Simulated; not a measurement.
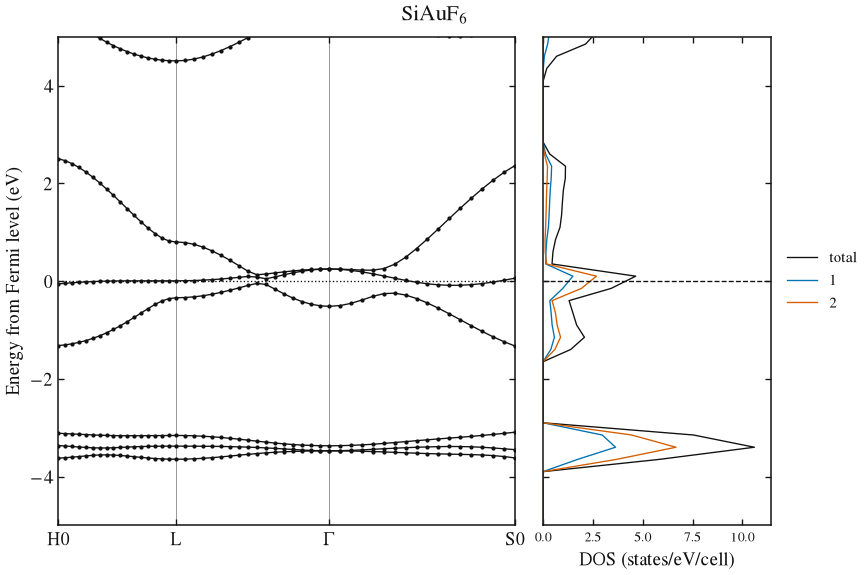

Band structure and density of states. Energies are counted from the Fermi level. The partial curves are projected on Löwdin-orthogonalised atomic shells.

Structure: SiAuF₆, space group R-3 (No. 148), 8 atoms in the cell.

Method: DFT with r2SCAN, PAW plane waves, no spin polarisation, 7×7×6 k mesh, 500 eV cutoff.

### Assign each number in the legend. The candidates: Au 5d, F 2p.

1 is F 2p; 2 is Au 5d.

### Is there a gap at the Fermi level?

A metal: bands cross the Fermi level along this path.

The structure was built from a prototype or by substitution, so it need not be a known phase. The electron count is odd and the run has no spin polarisation, so a magnetic state may lie lower. The atoms aren't at rest in this cell (largest force 6.3 eV/Å), so the relaxed material can differ. The cell is at 21 GPa in this functional. Spin-orbit coupling is left out, which matters for Au.

Run time: the run behind this (8 atoms in its input) took 2.1 min of wall time on one thread (processor not recorded). The program was a development build.
